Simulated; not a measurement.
**Single-point calculation of Al$_{5}$Cu$_{4}$**

- system: Al$_{5}$Cu$_{4}$ (18 atoms in the cell)
- method: DFT, PBE, plane waves, PAW, no spin polarisation

The structure was built on a prototype by a generator; it need not be a known phase. Figures and captions count atoms from 1; the log counts them from 0 in places.

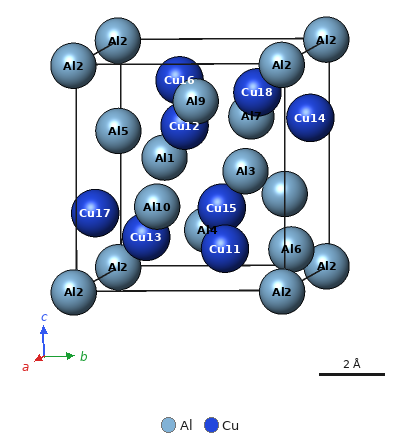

Figure 1. The input geometry (spheres-only view of the cell of the calculation, seen slightly off an axis; atoms are numbered from 1 in the order of the input). An atom can appear more than once, as a periodic image.

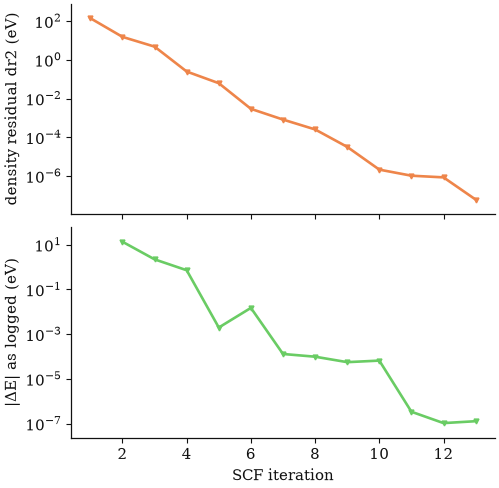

Figure 2. Convergence of the self-consistent field: density residual dr2 and size of the energy change against the SCF iteration. The residual falls at every step.

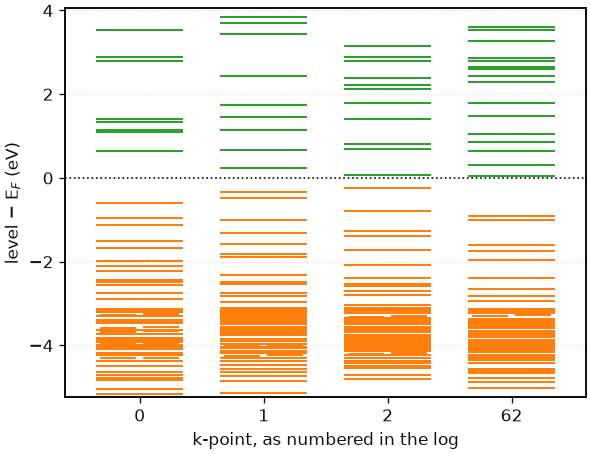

Figure 3. Kohn–Sham levels near the Fermi level (dotted) at the few k-points that the log prints; levels within 0.02 eV of each other stand side by side. The system is metallic on the full mesh.

These pictures come from the run below.

### Input
```yaml
crystal:
  lattice:
    - [4.093448, -0.020585, -4.983893]
    - [4.068256, -0.017087, 4.963407]
    - [0.03188, -7.039564, -0.002373]
  atoms:
    - { symbol: Al, position: [0.2502838438, 0.263278574, 0.5049826099] }
    - { symbol: Al, position: [0.0203119052, 0.9909430541, 0.996860238] }
    - { symbol: Al, position: [0.7290244408, 0.7538908179, 0.4962484251] }
    - { symbol: Al, position: [0.0718011098, 0.4293646027, 0.1657588662] }
    - { symbol: Al, position: [0.7934170327, 0.1577972926, 0.6836726744] }
    - { symbol: Al, position: [0.5681477603, 0.9390835649, 0.1328295575] }
    - { symbol: Al, position: [0.333684882, 0.6978532953, 0.6942446177] }
    - { symbol: Al, position: [0.1871513737, 0.8261695829, 0.3351508018] }
    - { symbol: Al, position: [0.9292315159, 0.5583728344, 0.8275061644] }
    - { symbol: Al, position: [0.6724887742, 0.3176774199, 0.3354634609] }
    - { symbol: Cu, position: [0.8163856167, 0.6734958113, 0.1645133778] }
    - { symbol: Cu, position: [0.5699376616, 0.4278273384, 0.6807745558] }
    - { symbol: Cu, position: [0.3288798809, 0.1914865174, 0.1646830798] }
    - { symbol: Cu, position: [0.0684833214, 0.9245459988, 0.6572840124] }
    - { symbol: Cu, position: [0.4292790844, 0.5759589188, 0.3025779275] }
    - { symbol: Cu, position: [0.189876745, 0.3229259095, 0.8387079664] }
    - { symbol: Cu, position: [0.9241555273, 0.0740084817, 0.3358714256] }
    - { symbol: Cu, position: [0.6846671403, 0.802117869, 0.8391487153] }
basis:
  ecutwfc: 420
kpoints:
  mp_grid: { grid: [5, 5, 5] }
hamiltonian:
  xc: pbe
scf:
  occupations: { method: gaussian, width: 0.1 }
  initial_density: { chi_scale: 0.0 }
output:
  forces: true
  eigenvalues: true
  stress: true
```

Launch command:
```bash
dft run input.yaml --threads 4 --pin off --max-ram 9216MiB --backend cpu --events-out ev --progress --plain --runs-dir out
```

### What the program printed
```
Engine: dft, aarch64-unknown-linux-gnu
Pseudopotentials: kind: paw
Pseudopotential: Al, paw, valence charge 3, recommended cutoff 420 eV (normal), Al.paw
Pseudopotential: Cu, paw, valence charge 19, recommended cutoff 420 eV (normal), Cu.paw
Functional definition: PBE
  parameter kappa = 0.804
  parameter beta = 0.06672455060314922
  exchange = pbe_x(kappa = kappa, mu = beta*pi^2/3)
  correlation = pbe_c(beta = beta)
Crystal: 18 atoms, lattice volume = 285.752 Å³
Basis set: ecut = 420 eV, 5551 PW (Γ), exchange–correlation on 90×90×96 points (8 copies of the dense FFT grid, shifted against one another)
Bands: 110, of which v1, the nominal top of the filled ones, is band 91 counted from 1 (90 counted from 0)
Symmetry: 1 space group operations
Space group: P1 (ITA 1), of the structure as read, at distance tolerance 6.6e-5 Å
k-points: 63 of 125 (time reversal used)
Non-local potential: Al, projectors of the file, l = 0: 2, l = 1: 2, l = 2: 1
Non-local potential: Cu, projectors of the file, l = 0: 3, l = 1: 2, l = 2: 3, l = 3: 1
PAW form: soft (Blöchl's): semilocal exchange-correlation on the pseudo side does not see the compensation charge
PAW one-centre angular grid: Al, 110 points (default); XC on 64 Gauss nodes
PAW one-centre angular grid: Cu, 590 points (default); XC on 64 Gauss nodes
Initial density: superposition of atomic densities (chi_scale 0, normalization cell)
Initial wavefunctions: pseudopotential atomic-orbital guess
Functional: x = pbe(κ = 0.804, μ = 0.2195149727645171), c = pbe(β = 0.06672455060314922)
SCF iter   1: F=—  HF=-58394.577916 eV  |F-HF|=—  |Δ(HF+E_count)|=         —  Δρ=2.64e-1  dr2=1.41e2  ethr=3.10e-3  ⟨swp⟩=8.3  Hψ=30013  notcnv=0  defer=65
preconditioner: auto → Kerker (q_TF=auto, 2.531 Å⁻¹)  [metal: Δε(μ)=0.005 eV  Ē_g=5.923 eV  σ=0.100 eV  W_gap=0.03  n_scr=74 (ndim 8)  ℏωp=23.9 eV  f_vac=0.000  D(μ)=6.10/eV (n_scr^D=28)]
SCF iter   2: F=—  HF=-58381.039681 eV  |F-HF|=—  |Δ(HF+E_count)|=    1.35e1  Δρ=7.70e-2  dr2=1.53e1  ethr=3.10e-3  ⟨swp⟩=2.0  Hψ=14245  notcnv=0  defer=686
SCF iter   3: F=—  HF=-58378.826485 eV  |F-HF|=—  |Δ(HF+E_count)|=    2.21e0  Δρ=4.22e-2  dr2=4.80e0  ethr=3.10e-3  ⟨swp⟩=2.0  Hψ=8440  notcnv=0  defer=722
SCF iter   4: F=—  HF=-58378.105805 eV  |F-HF|=—  |Δ(HF+E_count)|=   7.21e-1  Δρ=7.74e-3  dr2=2.48e-1  ethr=2.64e-3  ⟨swp⟩=2.0  Hψ=9566  notcnv=0  defer=722
SCF iter   5: F=—  HF=-58378.107798 eV  |F-HF|=—  |Δ(HF+E_count)|=   1.99e-3  Δρ=5.73e-3  dr2=6.19e-2  ethr=1.36e-4  ⟨swp⟩=2.0  Hψ=11464  notcnv=0  defer=730
SCF iter   6: F=—  HF=-58378.092802 eV  |F-HF|=—  |Δ(HF+E_count)|=   1.50e-2  Δρ=9.85e-4  dr2=2.93e-3  ethr=3.40e-5  ⟨swp⟩=2.0  Hψ=11888  notcnv=0  defer=730
SCF iter   7: F=—  HF=-58378.092932 eV  |F-HF|=—  |Δ(HF+E_count)|=   1.31e-4  Δρ=4.94e-4  dr2=8.18e-4  ethr=1.61e-6  ⟨swp⟩=2.0  Hψ=11140  notcnv=0  defer=730
SCF iter   8: F=—  HF=-58378.092833 eV  |F-HF|=—  |Δ(HF+E_count)|=   9.90e-5  Δρ=3.37e-4  dr2=2.53e-4  ethr=4.49e-7  ⟨swp⟩=2.0  Hψ=9397  notcnv=0  defer=730
SCF iter   9: F=—  HF=-58378.092777 eV  |F-HF|=—  |Δ(HF+E_count)|=   5.65e-5  Δρ=9.67e-5  dr2=3.17e-5  ethr=1.39e-7  ⟨swp⟩=2.0  Hψ=9378  notcnv=0  defer=730
SCF iter  10: F=—  HF=-58378.092843 eV  |F-HF|=—  |Δ(HF+E_count)|=   6.63e-5  Δρ=2.14e-5  dr2=2.12e-6  ethr=1.74e-8  ⟨swp⟩=2.0  Hψ=9930  notcnv=0  defer=730
SCF iter  11: F=—  HF=-58378.092843 eV  |F-HF|=—  |Δ(HF+E_count)|=   3.44e-7  Δρ=1.73e-5  dr2=1.03e-6  ethr=1.17e-9  ⟨swp⟩=2.0  Hψ=9425  notcnv=0  defer=730
SCF iter  12: F=—  HF=-58378.092844 eV  |F-HF|=—  |Δ(HF+E_count)|=   1.07e-7  Δρ=1.96e-5  dr2=8.44e-7  ethr=5.64e-10  ⟨swp⟩=2.0  Hψ=11877  notcnv=0  defer=730
SCF iter  13: F=-58378.092843 eV  HF=-58378.092843 eV  |F-HF|=1.71e-8  |Δ(HF+E_count)|=   1.30e-7  Δρ=3.99e-6  dr2=6.03e-8  ethr=5.49e-11  ⟨swp⟩=10.7  Hψ=34736  notcnv=0
SCF 1 converged in 13 iterations: F = -58378.092843 eV  dr2 = 6.03e-8
  greatest PAW one-centre occupation: 1.000 electrons in one spin orbital (limit 2), on the Cu atom at site 11 (counted from 0), in its partial waves of l = 0
SCF converged after 13 iterations
Free energy (F): -58378.092843 eV
Harris-Foulkes:  -58378.092843 eV  (|F-HF|=1.71e-8)
Internal energy: -58378.067300 eV  (E = F + TS)
E sigma→0 (E₀):  -58378.080072 eV
Entropy (-TS):   -0.025544 eV (-1.419 meV/atom)
Fermi energy:    9.803145 eV
--- Per-component energies (eV) ---
  E_band       = -3908.652371
  E_kinetic    = 2625.436837
  E_local      = -47556.821122  (includes V_loc(G=0)·N_el)
  E_nonlocal   = 3185.515750
  E_hartree    = 21327.696444
  E_xc         = -1116.726379
  E_vxc        = -1218.095666  (∫ρ·V_xc dr)
  E_paw        = -17948.274923  (= ΣΔE_a)
  E_vpaw       = -3600.088381  (= ΣTr[D̂ρ^β])
  E_aug_tail   = 0.002170  (compensation charges beyond the density's cutoff)
  E_ewald      = -18894.896076
  E_smearing   = -0.025544  (= −TS)
  E_closure    = 0.000000  (closes the sum)
  Σ components = -58378.092843   (vs F -58378.092843, Δ=0.00e0)
--- Forces (eV/Å), atoms counted from 1 ---
  atom   1  Al     0.02197450     0.01126513    -0.01321634
  atom   2  Al     0.01653440     0.00748215    -0.02285427
  atom   3  Al    -0.04909559     0.01765558     0.02484683
  atom   4  Al     0.00589345     0.04744638    -0.01802821
  atom   5  Al    -0.01302026    -0.00784605     0.05577033
  atom   6  Al    -0.00891020     0.03442497     0.02629606
  atom   7  Al    -0.00587737     0.00924625     0.00730158
  atom   8  Al     0.04440772    -0.03191684    -0.00825166
  atom   9  Al    -0.01437757    -0.03285933    -0.02844495
  atom  10  Al    -0.01311151    -0.04489641     0.03813124
  atom  11  Cu    -0.02827397     0.01183271     0.00042247
  atom  12  Cu     0.03945605    -0.01152961    -0.02427097
  atom  13  Cu     0.00936332     0.01811676    -0.01911573
  atom  14  Cu     0.00851778     0.00937412    -0.01890621
  atom  15  Cu    -0.00769190    -0.00495019     0.00510576
  atom  16  Cu     0.02017427    -0.02636721     0.00379700
  atom  17  Cu     0.00000321    -0.00928426     0.00597137
  atom  18  Cu    -0.02594905     0.00279284    -0.01455537
  max |Σ_I F_I| component: 1.73e-5 eV/Å
--- Stress (GPa, compression-positive) ---
        0.158601       0.366578       0.151468
        0.366578      -0.340382      -0.118576
        0.151468      -0.118576       0.301057
  P = ⅓ Tr σ = 0.0398 GPa (0.398 kbar)
--- Band table (eV; the first three rows and the last of 63) ---
  k-point 0: bands = ["-104.0201", "-103.9180", "-103.8448", "-103.7816", "-103.7098", "-103.6275", "-103.5357", "-103.5035", "-61.3994", "-61.3824", "-61.3437", "-61.3197", "-61.2894", "-61.2616", "-61.2153", "-61.2097", "-61.1849", "-61.1828", "-61.1407", "-61.1262", "-61.1081", "-61.0604", "-61.0478", "-61.0157", "-60.9670", "-60.9542", "-60.9386", "-60.9123", "-60.8826", "-60.8730", "-60.8127", "-60.7718", "-0.5122", "1.9733", "2.4008", "2.6604", "3.0549", "3.2315", "3.5982", "4.1798", "4.3897", "4.4647", "4.6441", "4.7727", "4.9794", "5.0241", "5.1093", "5.1724", "5.3186", "5.4312", "5.5038", "5.5146", "5.5743", "5.6029", "5.6353", "5.7266", "5.7786", "5.8040", "5.8419", "5.8516", "5.8968", "5.9412", "5.9859", "6.0757", "6.1185", "6.1377", "6.1726", "6.2272", "6.2429", "6.3401", "6.3629", "6.3893", "6.4124", "6.5097", "6.5369", "6.5546", "6.5925", "6.6312", "6.6694", "6.9190", "7.0646", "7.2481", "7.3237", "7.3575", "7.5793", "7.7100", "7.8101", "8.1266", "8.3096", "8.6875", "8.8399", "9.2029", "10.4537", "10.9077", "10.9394", "11.1488", "11.2080", "12.6023", "12.6916", "13.3469", "14.0581", "14.2899", "14.4908", "14.7252", "15.0129", "15.2255", "15.2811", "15.5283", "15.5670", "15.7627"]
  k-point 1: bands = ["-104.0201", "-103.9180", "-103.8448", "-103.7816", "-103.7098", "-103.6275", "-103.5357", "-103.5035", "-61.3994", "-61.3824", "-61.3437", "-61.3197", "-61.2894", "-61.2616", "-61.2153", "-61.2097", "-61.1849", "-61.1828", "-61.1407", "-61.1262", "-61.1081", "-61.0604", "-61.0478", "-61.0157", "-60.9670", "-60.9542", "-60.9386", "-60.9123", "-60.8826", "-60.8730", "-60.8127", "-60.7718", "-0.4028", "1.3292", "2.6685", "2.8517", "3.2749", "3.3567", "3.7027", "4.0833", "4.2462", "4.3523", "4.4973", "4.6774", "4.9435", "5.0818", "5.1702", "5.2405", "5.3349", "5.4436", "5.5049", "5.5600", "5.5711", "5.6249", "5.6646", "5.7338", "5.7629", "5.7950", "5.8118", "5.8471", "5.9081", "5.9400", "5.9678", "6.0642", "6.1012", "6.1332", "6.1774", "6.2258", "6.2526", "6.3076", "6.3417", "6.3814", "6.4354", "6.4888", "6.5144", "6.5588", "6.6016", "6.6501", "6.7065", "6.8470", "6.9932", "7.0532", "7.2639", "7.3154", "7.4979", "7.9078", "7.9871", "8.2352", "8.4950", "8.7952", "9.3355", "9.4732", "10.0371", "10.4752", "10.9554", "11.2505", "11.5514", "12.2433", "13.2348", "13.4955", "13.6472", "13.9250", "13.9883", "14.2629", "14.4730", "14.7782", "15.1173", "15.3107", "15.4866", "15.5813"]
  k-point 2: bands = ["-104.0201", "-103.9180", "-103.8448", "-103.7816", "-103.7098", "-103.6275", "-103.5357", "-103.5035", "-61.3994", "-61.3824", "-61.3437", "-61.3197", "-61.2894", "-61.2616", "-61.2153", "-61.2097", "-61.1849", "-61.1828", "-61.1407", "-61.1262", "-61.1081", "-61.0604", "-61.0478", "-61.0157", "-60.9670", "-60.9542", "-60.9386", "-60.9124", "-60.8826", "-60.8730", "-60.8127", "-60.7718", "-0.1091", "0.6414", "2.9210", "3.0420", "3.4260", "3.4654", "3.7692", "3.8691", "4.1716", "4.2638", "4.4094", "4.5147", "5.0128", "5.1018", "5.2586", "5.3248", "5.3866", "5.4311", "5.5110", "5.5648", "5.6047", "5.6219", "5.6830", "5.7102", "5.7564", "5.7808", "5.8161", "5.8560", "5.8983", "5.9249", "5.9754", "6.0027", "6.0527", "6.1188", "6.1758", "6.2133", "6.2509", "6.3150", "6.3604", "6.4011", "6.4523", "6.4791", "6.4972", "6.5685", "6.5999", "6.6457", "6.7014", "6.7768", "7.0055", "7.0987", "7.2133", "7.2771", "7.4072", "7.7331", "8.0851", "8.4273", "8.5275", "9.0090", "9.5730", "9.8689", "10.4935", "10.6037", "11.2020", "11.5905", "11.9244", "12.0157", "12.2025", "12.5886", "12.6994", "12.9538", "14.0169", "14.1337", "14.2379", "14.5860", "15.0470", "15.3100", "15.4517", "15.6447"]
  k-point 62: bands = ["-104.0201", "-103.9180", "-103.8448", "-103.7816", "-103.7098", "-103.6275", "-103.5357", "-103.5035", "-61.3994", "-61.3824", "-61.3437", "-61.3197", "-61.2894", "-61.2616", "-61.2153", "-61.2097", "-61.1849", "-61.1828", "-61.1407", "-61.1262", "-61.1081", "-61.0604", "-61.0478", "-61.0157", "-60.9670", "-60.9542", "-60.9386", "-60.9123", "-60.8826", "-60.8730", "-60.8127", "-60.7718", "0.1251", "1.2643", "1.8555", "2.4382", "2.7688", "3.3663", "3.6377", "3.9443", "4.2115", "4.4957", "4.7873", "4.9352", "5.0175", "5.1381", "5.2007", "5.2496", "5.3839", "5.4448", "5.4708", "5.5337", "5.5837", "5.6371", "5.6638", "5.7183", "5.7428", "5.7995", "5.8495", "5.8771", "5.9451", "6.0025", "6.0263", "6.0564", "6.1120", "6.1402", "6.2130", "6.2442", "6.2802", "6.3268", "6.3534", "6.3785", "6.4080", "6.4404", "6.5132", "6.5266", "6.5675", "6.6092", "6.6434", "6.6854", "6.8548", "6.9885", "7.1405", "7.4100", "7.8359", "8.0651", "8.2111", "8.8074", "8.8921", "9.8518", "10.1059", "10.4448", "10.6703", "10.8427", "11.2785", "11.5973", "12.0865", "12.2301", "12.3956", "12.4523", "12.5916", "12.6686", "13.0767", "13.3309", "13.4048", "13.8511", "13.9749", "14.4486", "14.5586", "14.9304"]
```

### Summary

- outcome: converged
- space group (tolerance 0.01 Å): P1 (1)
- electrons treated: 182
- free energy: −58378.0928 eV
- Fermi energy: 9.803 eV
- gap on the k-point mesh: none (metallic)
- pressure: 0.04 GPa
- largest force (length of the vector): 0.060 eV/Å
- hardware: 4 threads of Arm Neoverse V1, 24 GiB of memory available, shared host
- wall time: 1.8 min (CPU time 7.2 min)
- peak memory: 1.7 GiB

### Notes

Settings chosen away from the usual ones: scf.initial_density.chi_scale set to 0.0.
